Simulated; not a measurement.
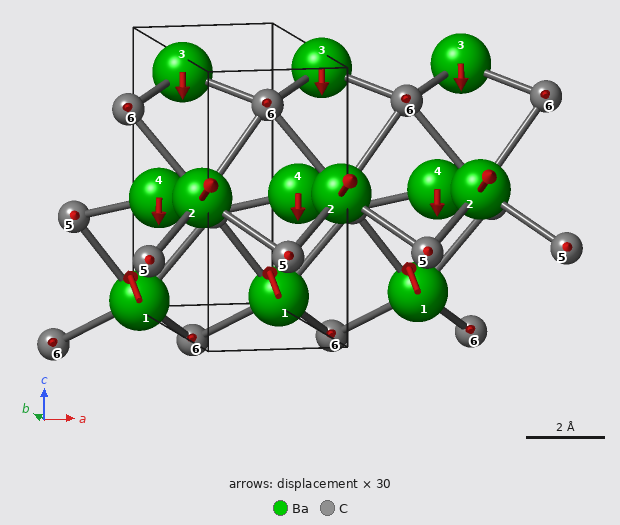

A relaxation of a crystal of Ba₂C (a generated structure, set up in Pmc2_1) (coarse preliminary run). The starting structure is drawn; red arrows show the displacements (the part carried along by the change of the cell is left out), 30 times their true length.

The picture is a ball-and-stick view of the cell of the calculation, repeated 2 × 1 × 1 with one cell outlined, seen slightly off an axis.

Theory: DFT PBE, scalar-relativistic, plane waves, PAW. Settings: plane-wave cutoff 420 eV; k-point mesh 6 × 2 × 4; occupations gaussian; smearing width 0.1 eV; collinear spin; cell and atoms relaxed; force threshold 0.04 eV/Å; at most 70 steps.

Atoms of which element are displaced furthest, and by how much?

Barium: up to 0.048 Å, against 0.008 Å for carbon.

What did the optimiser do to the structure, and how much energy did it gain?

The largest moves relative to the cell, 0.048 Å, are those of Ba1 and Ba2. Ba2 goes along [0 −2 1]. Largest moves by element: Ba 0.048 Å, C 0.008 Å. The drawn cell changes as follows: a 3.677 → 3.707 Å (+0.8 %), b 8.674 → 8.710 Å (+0.4 %), c 7.264 → 7.235 Å (−0.4 %); the volume changes by +0.8 %. Near-neighbour distances that change, for instance: Ba1–C6 2.963 → 2.959 Å. The space group stays Pmc2_1 (No. 26). Over 1 accepted move (3 points after the start) the energy falls by 1.2 meV per atom. The largest force component goes from 0.061 to 0.015 eV/Å. The pressure goes from 0.06 to 0.06 GPa. The line search rejected the trial step at point 1 of the run. At 1 point the geometry stayed and the basis and grid were re-selected for the new cell (energy shift of 0.1 meV per atom at most each time). The program noted that the starting moments weren't kept. The run may lie on a higher electronic state than the lowest, so the end point isn't shown to be the ground-state structure. The run took 5 min on 1 thread of Arm Neoverse V2 (shared host), peak memory 0.57 GiB.
